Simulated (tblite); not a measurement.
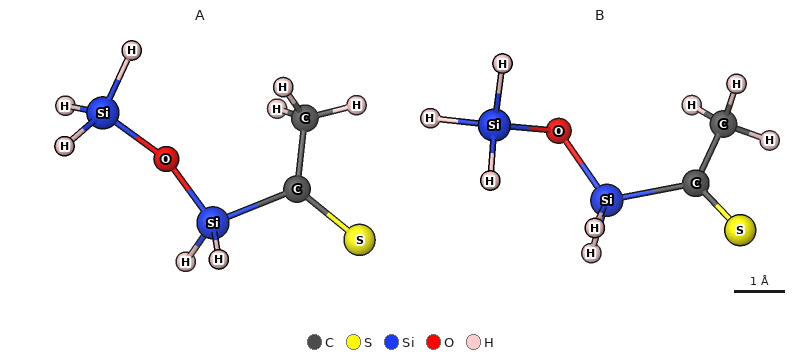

Two geometries of C$_{2}$H$_{8}$OSSi$_{2}$, drawn at one scale. One is the start of a relaxation, the other its converged end. The picture is a ball-and-stick view, seen at a tilt.

Method: GFN2-xTB geometry optimisation, gas phase in tblite. 

Which of the two is the end point?

Structure A is the relaxed one. The energy falls by 2.168 eV in 92 geometry steps. An H atom moves most after the best rigid fit: 1.10 Å. Largest moves by element: H 1.10 Å, O 0.92 Å, S 0.89 Å, Si 0.51 Å, C 0.41 Å. Some distances before and after: Si–Si 2.858 → 3.200 Å, C–S 1.423 → 1.629 Å, O–Si 1.729 → 1.616 Å, O–Si 1.710 → 1.624 Å. Bond angles that change, for instance: Si–O–Si 112.4° → 162.0°, H–Si–H 106.6° → 113.9°, H–Si–H 105.7° → 112.6°. Among other motions, groups turn about C–C by about 40°, O–Si by about 40°, O–Si by about 35°. Cost: 1.1 s on 1 thread of Arm Neoverse N1, with other jobs on the host.
